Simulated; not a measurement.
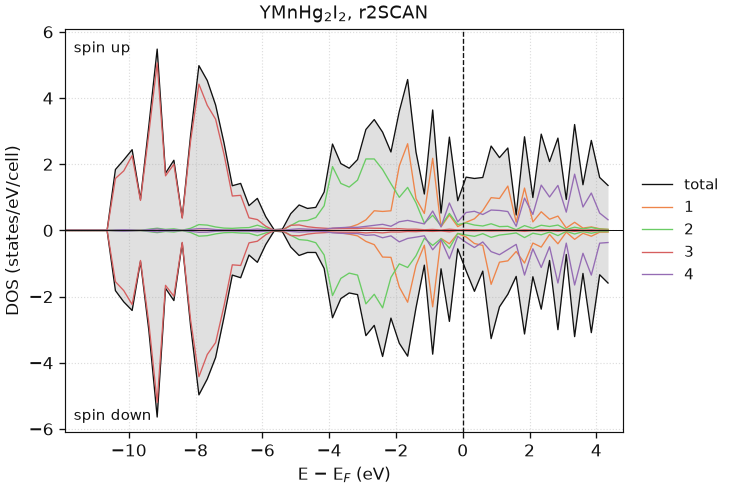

Density of states. Energies are counted from the Fermi level. The partial curves are projected on Löwdin-orthogonalised atomic shells. Spin-down states are drawn negative.

Calculation on YMnHg₂I₂ (interface cell), 6 atoms in the cell; a = 4.49 Å, b = 4.52 Å, c = 10.67 Å, α = 89.79°, β = 91.26°, γ = 122.22°.

DFT with r2SCAN, PAW plane waves, spin-polarised, 5×5×2 k mesh.

> The numbered curves are projections. Which is which? The candidates: Hg 5d, I 5p, Mn 3d, Y 4d.

1 is Mn 3d; 2 is I 5p; 3 is Hg 5d; 4 is Y 4d.

> Metal or insulator, and how many states lie at the Fermi level?

It is a metal. The density of states at the Fermi level isn't well fixed here: it changes fast, and within 0.3 eV it runs from 1.5 to 3.9 per eV and cell.

This magnetic state lies 286 meV an atom above the lowest one found. The atoms aren't at rest in this cell (largest force 2.5 eV/Å), so the relaxed material can differ. Spin-orbit coupling is left out, which matters for Hg.

Time and hardware: the run behind this (6 atoms in its input) took 1.8 min on 2 threads (processor not recorded). The program was a development build.
